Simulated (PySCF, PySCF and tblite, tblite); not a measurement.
**C4H18OSi5: conformers and averaged spectra**

Aim: find the conformers of C4H18OSi5 (`C[Si]1(C)[SiH2][Si](C)(C)[SiH]1O[SiH3]`), weigh them, and average their properties.

Computed with tblite 0.8.0 (tight binding) and PySCF 2.14.0 (DFT, with response routines of our own); each step states its level. Atoms count from 0 throughout.

## 1. The starting structure

28 atoms, charge 0, multiplicity 1; geometry from: MMFF94s geometry.

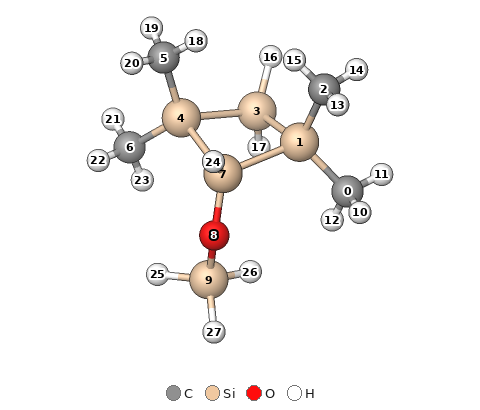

The starting geometry (carbon grey, silicon light orange, oxygen red, hydrogen white), atoms numbered.

## 2. GFN2-xTB relaxation, conformer 1

The job: settings as JSON, then the geometry in Å.

```
{"job": {"xc": "GFN2-xTB", "basis": "xTB", "kind": "relax"}, "charge": 0, "multiplicity": 1}
C      2.378000     1.928000    -0.185900
Si     1.579900     0.425800     0.472900
C      2.716000    -0.672900     1.442400
Si    -0.358900     0.849100     1.588100
Si    -1.316700    -0.904900     0.489700
C     -1.225200    -2.465200     1.438700
C     -2.978800    -0.503700    -0.164000
Si     0.366600    -0.737600    -1.041000
O      0.018100     0.096800    -2.412200
Si    -0.769500     1.423400    -3.016300
H      3.143600     1.686200    -0.918800
H      2.844000     2.511400     0.610100
H      1.648000     2.594300    -0.670800
H      3.545800    -1.019300     0.819900
H      3.134600    -0.133200     2.298300
H      2.195000    -1.555900     1.840100
H     -0.266600     0.640200     3.068900
H     -0.960800     2.137800     1.207300
H     -0.213900    -2.657700     1.829600
H     -1.890400    -2.441300     2.309100
H     -1.510700    -3.318400     0.832300
H     -3.731200    -0.536200     0.637800
H     -3.289100    -1.214500    -0.913800
H     -3.038800     0.484100    -0.606400
H      0.968600    -2.051300    -1.370000
H     -2.237500     1.185300    -2.988100
H     -0.450300     2.605000    -2.174900
H     -0.320600     1.672200    -4.408700
```

Run with:

```bash
$ OMP_NUM_THREADS=1 python ens_run.py task.json out
```

The driver reads the study from task.json and runs its stages one after another.

What it wrote:

```text
step      E/eV     max force
  0    -828.52992    2.087
  1    -828.77743    1.149
  2    -828.89153    0.850
  3    -828.97047    0.889
  4    -829.06646    0.743
  5    -829.15113    0.620
  6    -829.23504    0.569
  7    -829.29883    0.657
  8    -829.33962    0.651
  9    -829.37064    0.528
 10    -829.39761    0.318
 11    -829.41732    0.282
 12    -829.43036    0.255
 13    -829.43795    0.144
 14    -829.44210    0.123
 15    -829.44545    0.119
 16    -829.44831    0.160
 17    -829.45159    0.147
 18    -829.45533    0.153
 19    -829.45880    0.110
 20    -829.46143    0.100
 21    -829.46350    0.100
 22    -829.46536    0.097
 23    -829.46716    0.092
 24    -829.46903    0.085
 25    -829.47138    0.102
 26    -829.47486    0.156
 27    -829.47970    0.193
 28    -829.48443    0.153
 29    -829.48729    0.082
 30    -829.48893    0.088
 31    -829.49035    0.095
 32    -829.49211    0.126
 33    -829.49431    0.132
 34    -829.49626    0.105
 35    -829.49765    0.066
 36    -829.49872    0.067
 37    -829.49971    0.071
 38    -829.50043    0.048
 39    -829.50078    0.026
 40    -829.50078    0.026
 41    -829.50089    0.024
 42    -829.50133    0.041
 43    -829.50145    0.038
 44    -829.50177    0.029
 45    -829.50194    0.028
 46    -829.50214    0.029
 47    -829.50227    0.023
 48    -829.50238    0.018
 49    -829.50246    0.019
 50    -829.50257    0.026
 51    -829.50268    0.030
 52    -829.50279    0.024
 53    -829.50288    0.018
 54    -829.50296    0.018
 55    -829.50307    0.028
 56    -829.50322    0.038
 57    -829.50341    0.033
 58    -829.50359    0.028
 59    -829.50379    0.034
 60    -829.50404    0.036
 61    -829.50435    0.046
 62    -829.50466    0.038
 63    -829.50492    0.037
 64    -829.50515    0.035
 65    -829.50545    0.047
 66    -829.50594    0.073
 67    -829.50664    0.085
 68    -829.50745    0.070
 69    -829.50819    0.067
 70    -829.50876    0.049
 71    -829.50922    0.044
 72    -829.50967    0.055
 73    -829.51008    0.046
 74    -829.51043    0.039
 75    -829.51074    0.041
 76    -829.51097    0.036
 77    -829.51107    0.036
 78    -829.51121    0.022
 79    -829.51132    0.021
 80    -829.51155    0.029
 81    -829.51177    0.046
 82    -829.51202    0.045
 83    -829.51218    0.029
 84    -829.51233    0.022
 85    -829.51249    0.038
 86    -829.51270    0.047
 87    -829.51295    0.044
 88    -829.51323    0.044
 89    -829.51353    0.046
 90    -829.51386    0.050
 91    -829.51415    0.036
 92    -829.51437    0.034
 93    -829.51455    0.030
 94    -829.51480    0.060
 95    -829.51523    0.087
 96    -829.51589    0.095
 97    -829.51661    0.067
 98    -829.51710    0.053
 99    -829.51686    0.071
100    -829.51758    0.031
101    -829.51774    0.027
102    -829.51818    0.025
103    -829.51839    0.034
104    -829.51863    0.030
105    -829.51880    0.027
106    -829.51905    0.028
107    -829.51937    0.029
108    -829.51967    0.055
109    -829.51993    0.038
110    -829.52017    0.039
111    -829.52055    0.032
112    -829.52092    0.045
113    -829.52140    0.045
114    -829.52176    0.035
115    -829.52199    0.035
116    -829.52213    0.063
117    -829.52249    0.039
118    -829.52290    0.040
119    -829.52328    0.040
120    -829.52357    0.037
121    -829.52401    0.042
122    -829.52459    0.043
123    -829.52519    0.044
124    -829.52560    0.046
125    -829.52593    0.038
126    -829.52622    0.035
127    -829.52640    0.028
128    -829.52644    0.031
129    -829.52654    0.015
130    -829.52658    0.018
131    -829.52663    0.020
132    -829.52668    0.019
133    -829.52674    0.019
134    -829.52681    0.016
135    -829.52689    0.013
136    -829.52696    0.014
137    -829.52703    0.015
138    -829.52708    0.014
139    -829.52714    0.019
140    -829.52720    0.022
141    -829.52728    0.020
142    -829.52736    0.016
143    -829.52742    0.013
144    -829.52746    0.012
145    -829.52749    0.013
146    -829.52753    0.011
147    -829.52757    0.015
148    -829.52761    0.014
149    -829.52766    0.014
150    -829.52770    0.016
151    -829.52776    0.014
152    -829.52781    0.016
153    -829.52786    0.014
154    -829.52790    0.013
155    -829.52794    0.011
156    -829.52799    0.013
157    -829.52805    0.015
158    -829.52809    0.012
159    -829.52814    0.013
160    -829.52818    0.014
161    -829.52822    0.013
162    -829.52825    0.011
163    -829.52827    0.015
164    -829.52829    0.015
165    -829.52832    0.010
166    -829.52834    0.009
167    -829.52836    0.007
168    -829.52837    0.008
169    -829.52838    0.009
170    -829.52840    0.010
171    -829.52842    0.014
172    -829.52844    0.013
173    -829.52846    0.009
174    -829.52848    0.009
175    -829.52849    0.009
176    -829.52850    0.008
177    -829.52852    0.008
178    -829.52853    0.011
179    -829.52856    0.013
180    -829.52858    0.015
181    -829.52860    0.011
182    -829.52862    0.006
183    -829.52863    0.007
184    -829.52864    0.009
185    -829.52865    0.008
186    -829.52866    0.007
187    -829.52866    0.008
188    -829.52867    0.010
189    -829.52868    0.008
190    -829.52868    0.004
```

Gain 0.999 eV; displacement 0.45 Å root mean square.

## 3. Shieldings, conformer 1: B3LYP/pcSseg-1 in acetonitrile

The job: settings as JSON, then the geometry in Å.

```
{"job": {"xc": "B3LYP", "basis": "pcSseg-1", "solvent": "acetonitrile", "kind": "nmr", "pop": true}, "charge": 0, "multiplicity": 1}
C      2.396795     2.030441    -0.324411
Si     1.654194     0.440422     0.443473
C      3.090397    -0.440186     1.353709
Si    -0.276016     0.718854     1.822831
Si    -1.396384    -0.939665     0.519181
C     -1.649225    -2.581617     1.471721
C     -3.110554    -0.454485    -0.185110
Si     0.412514    -0.958859    -1.022573
O     -0.052281     0.003612    -2.281066
Si    -0.693099     1.324633    -2.927768
H      3.262761     1.812038    -0.944863
H      2.706475     2.751217     0.428328
H      1.655827     2.510729    -0.957402
H      3.897326    -0.718609     0.682197
H      3.514232     0.191275     2.128192
H      2.735194    -1.347614     1.832248
H     -0.132022     0.475164     3.269528
H     -0.883075     2.062203     1.813102
H     -0.714618    -2.908600     1.916962
H     -2.368944    -2.464852     2.275859
H     -2.004219    -3.382923     0.830228
H     -3.828641    -0.215183     0.595413
H     -3.538117    -1.249748    -0.791190
H     -3.009830     0.420507    -0.821227
H      0.909046    -2.098985    -1.813179
H     -1.865355     0.897495    -3.687833
H     -1.070938     2.231286    -1.836980
H      0.337656     1.918807    -3.775156
```

What it wrote:

```text
coarse grid: 24712 points
cycle   1  E = -1685.7871682758  dE =  5.198e-01  |g| = 1.073e+00  |ddm| = 4.836e+00
cycle   2  E = -1685.3572713757  dE =  4.299e-01  |g| = 1.786e+00  |ddm| = 3.115e+00
cycle   3  E = -1686.0092976168  dE = -6.520e-01  |g| = 2.412e-01  |ddm| = 2.552e+00
cycle   4  E = -1686.0203737639  dE = -1.108e-02  |g| = 7.150e-02  |ddm| = 2.990e-01
cycle   5  E = -1686.0216070482  dE = -1.233e-03  |g| = 1.357e-02  |ddm| = 7.570e-02
cycle   6  E = -1686.0216687725  dE = -6.172e-05  |g| = 3.551e-03  |ddm| = 2.754e-02
cycle   7  E = -1686.0216723077  dE = -3.535e-06  |g| = 5.977e-04  |ddm| = 6.007e-03
final grid: 212368 points
cycle   8  E = -1686.0895978898  dE = -3.658e-05  |g| = 8.172e-03  |ddm| = 3.642e-02
cycle   9  E = -1686.0895867855  dE =  1.110e-05  |g| = 1.069e-02  |ddm| = 1.716e-02
cycle  10  E = -1686.0896135906  dE = -2.681e-05  |g| = 1.393e-03  |ddm| = 1.047e-02
cycle  11  E = -1686.0896139508  dE = -3.601e-07  |g| = 2.804e-04  |ddm| = 1.800e-03
cycle  12  E = -1686.0896139649  dE = -1.412e-08  |g| = 8.255e-05  |ddm| = 3.246e-04
cycle  13  E = -1686.0896139665  dE = -1.609e-09  |g| = 2.282e-05  |ddm| = 1.441e-04
cycle  14  E = -1686.0896139667  dE = -1.783e-10  |g| = 4.511e-06  |ddm| = 4.336e-05
converged SCF energy = -1686.0896139667

GIAO shielding tensors (ppm)
atom      isotropic    diamagn.    paramagn.     s11        s22        s33       span
  0 C      182.760     253.768     -71.008    178.129    181.635    188.515     10.386
  1 Si     339.478     884.204    -544.726    309.290    340.065    369.080     59.790
  2 C      185.255     252.282     -67.028    181.365    185.789    188.610      7.244
  3 Si     431.073     885.056    -453.983    396.612    420.346    476.260     79.648
  4 Si     339.383     884.214    -544.831    309.218    339.947    368.985     59.767
  5 C      185.248     252.275     -67.028    181.458    185.800    188.484      7.026
  6 C      182.567     253.796     -71.229    178.237    181.333    188.131      9.894
  7 Si     312.618     882.457    -569.839    242.676    331.609    363.570    120.894
  8 O      346.135     403.155     -57.020    246.757    386.446    405.202    158.445
  9 Si     385.639     881.466    -495.827    345.578    357.485    453.855    108.277
 10 H       31.343      31.218       0.125     27.307     28.171     38.550     11.243
 11 H       31.215      30.858       0.357     27.029     28.462     38.155     11.126
 12 H       31.143      34.684      -3.541     26.067     30.179     37.183     11.116
 13 H       31.547      30.853       0.694     27.017     28.744     38.881     11.864
 14 H       31.493      30.270       1.223     27.196     28.818     38.465     11.269
 15 H       31.582      33.060      -1.479     26.508     30.411     37.827     11.318
 16 H       28.388      32.546      -4.158     25.368     26.104     33.692      8.324
 17 H       28.355      33.140      -4.786     25.797     26.155     33.112      7.316
 18 H       31.577      33.048      -1.471     26.508     30.397     37.827     11.319
 19 H       31.493      30.288       1.205     27.188     28.824     38.466     11.278
 20 H       31.540      30.842       0.698     27.008     28.738     38.874     11.867
 21 H       31.212      30.860       0.352     27.038     28.453     38.146     11.108
 22 H       31.325      31.280       0.045     27.341     28.120     38.516     11.175
 23 H       31.142      34.731      -3.588     26.112     30.150     37.165     11.053
 24 H       25.522      31.458      -5.936     22.088     24.804     29.674      7.586
 25 H       26.906      30.203      -3.296     23.378     25.021     32.319      8.941
 26 H       26.833      33.612      -6.778     23.915     26.470     30.115      6.200
 27 H       26.908      30.150      -3.242     23.372     24.983     32.369      8.998
```

Wall time 78 s (1 thread of AMD EPYC 9R45, shared host); peak memory 1.7 GiB.

Key values: HOMO -6.20 eV, LUMO -1.36 eV; dipole 0.67 D.

(Continued in part 2 of 2.)
